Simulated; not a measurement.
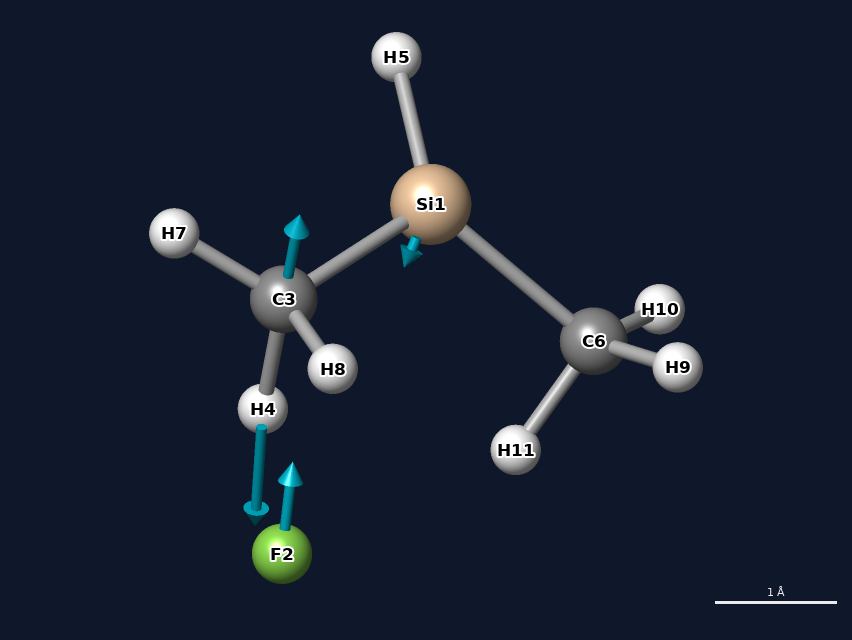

Arrows show the forces on the atoms, 0.4 Å of arrow for 1 eV/Å; forces under a tenth of the largest aren't drawn. Level of theory: PBE0-D4/def2-SVP.

> On which atom is the force largest, and how large is it?

On H4: 2.56 eV/Å.

> Along which bond is the force strongest?

C3–H4, now 1.187 Å: the forces push its atoms apart, so a first step downhill lengthens it.

List the force components in the frame of the picture (x right, y up, z towards the viewer), in eV/Å.

```json
{"atom": "Si1", "Fx": "−0.27", "Fy": "−0.63", "Fz": "−0.11"}
{"atom": "F2", "Fx": "0.17", "Fy": "1.40", "Fz": "0.59"}
{"atom": "C3", "Fx": "0.25", "Fy": "1.28", "Fz": "1.04"}
{"atom": "H4", "Fx": "−0.14", "Fy": "−2.06", "Fz": "−1.52"}
{"atom": "H5", "Fx": "0.00", "Fy": "0.01", "Fz": "0.00"}
{"atom": "C6", "Fx": "−0.01", "Fy": "0.01", "Fz": "0.01"}
{"atom": "H7", "Fx": "0.00", "Fy": "0.00", "Fz": "0.00"}
{"atom": "H8", "Fx": "0.00", "Fy": "0.00", "Fz": "0.00"}
{"atom": "H9", "Fx": "0.00", "Fy": "0.00", "Fz": "0.01"}
{"atom": "H10", "Fx": "0.01", "Fy": "0.00", "Fz": "−0.01"}
{"atom": "H11", "Fx": "0.00", "Fy": "−0.01", "Fz": "−0.01"}
```

Run time: the PBE0-D4/def2-SVP run behind this (11 atoms in its input) took 45 s of wall time on 4 threads of Intel Xeon at 2.6 GHz. Launch command: `dft run in.yaml --threads 4 --pin off --events-out ev --progress --plain --max-ram 9574MiB`. The host was shared, and the program was a development build.
